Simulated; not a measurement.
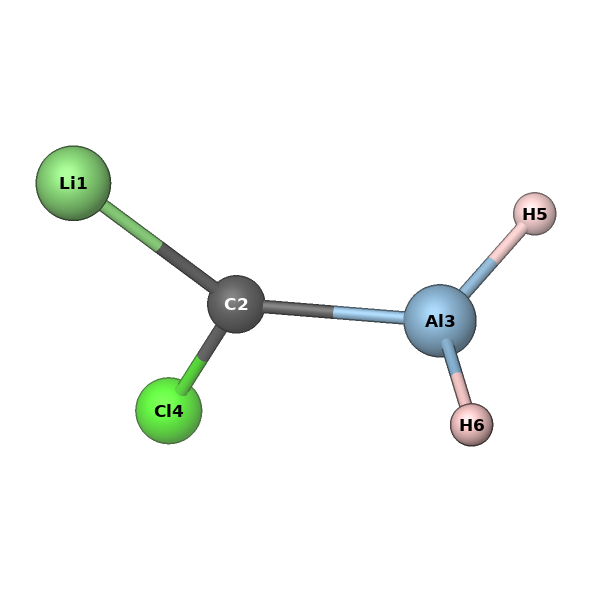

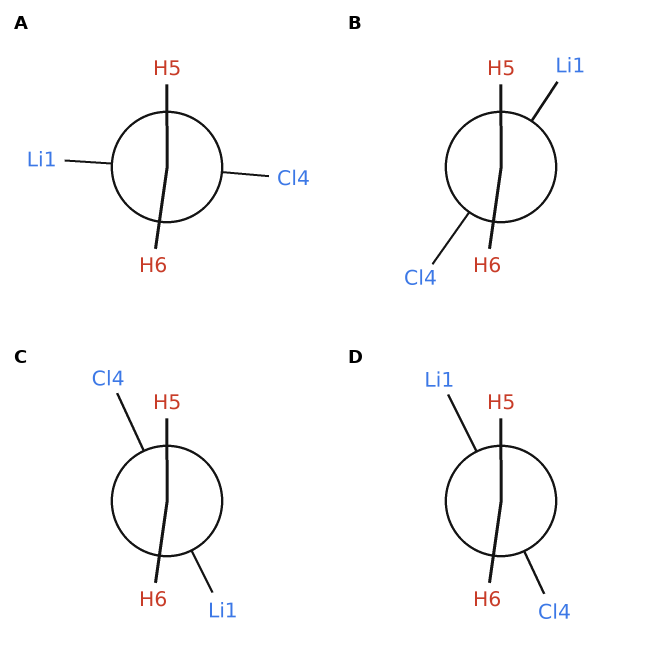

Atoms fade into the background with distance from the viewer. Bonds that would overlap in a projection are set slightly apart. Charge +1, singlet. The computed structure is the end point of a PBE-D4/def2-SVP optimisation. No frequency run is at hand to confirm it as a minimum.

Which Newman projection shows the view along Al3–C2, with Al3 in front?

Answer. A. The torsion angle H5–Al3–C2–Cl4 is 95°, about perpendicular.

Timing: the calculation behind this (6 atoms in its input) took 23 s of wall time on 2 threads of Intel Xeon 6975P-C. The host was shared, and the program was a development build.
